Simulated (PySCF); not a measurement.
```yaml
atoms:
  - { symbol: C, position_ang: [3.0764, 1.3568, -0.7017] }
  - { symbol: S, position_ang: [2.6931, -0.4093, -0.8534] }
  - { symbol: C, position_ang: [1.0256, -0.4015, -0.3613] }
  - { symbol: C, position_ang: [0.2701, -1.5910, -0.3168] }
  - { symbol: N, position_ang: [-0.9810, -1.5529, 0.0551] }
  - { symbol: C, position_ang: [-1.4848, -0.3471, 0.3822] }
  - { symbol: Si, position_ang: [-3.2961, -0.2731, 0.9254] }
  - { symbol: N, position_ang: [-0.7850, 0.7690, 0.3450] }
  - { symbol: N, position_ang: [0.4665, 0.7529, -0.0241] }
  - { symbol: H, position_ang: [2.4236, 1.9168, -1.3629] }
  - { symbol: H, position_ang: [2.9209, 1.6649, 0.3269] }
  - { symbol: H, position_ang: [4.1158, 1.4734, -0.9897] }
  - { symbol: H, position_ang: [0.6965, -2.5486, -0.5855] }
  - { symbol: H, position_ang: [-3.4377, -1.1335, 2.1001] }
  - { symbol: H, position_ang: [-4.1066, -0.7881, -0.1782] }
  - { symbol: H, position_ang: [-3.6048, 1.1202, 1.2275] }
```

Geometry: GFN2-xTB.

Method: PBE0/pcSseg-1, SCF density, gas phase, non-relativistic (PySCF).

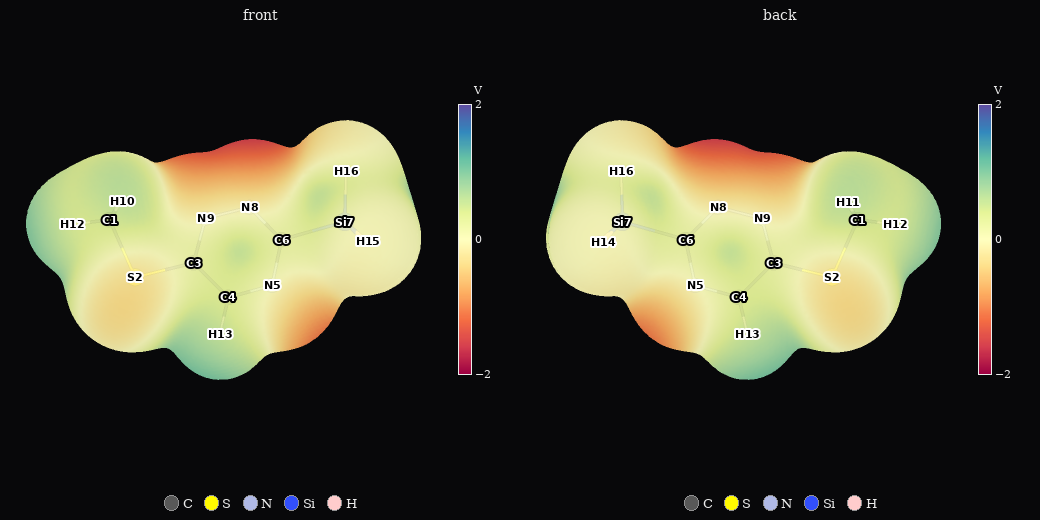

C$_{4}$H$_{7}$N$_{3}$SSi (SMILES CSc1cnc([SiH3])nn1). The electrostatic potential painted on the density surface at 0.001 e/bohr³, seen from the front and from behind; the colour scale runs from red (negative) to blue (positive).

### Describe the electrostatic potential map.

The most negative region (about −1.5 V) lies over N8, the most positive (about +1.0 V) over H13. N8 is a likely acceptor of a hydrogen bond.

### What dipole moment does the calculation give?

Its dipole moment is 1.67 D.

Time and hardware: the PBE0/pcSseg-1 NMR shielding run behind this (16 atoms in its input) took 32 s on one thread of Intel Xeon 6975P-C, with a peak memory of 0.9 GiB. The host was shared with other jobs.
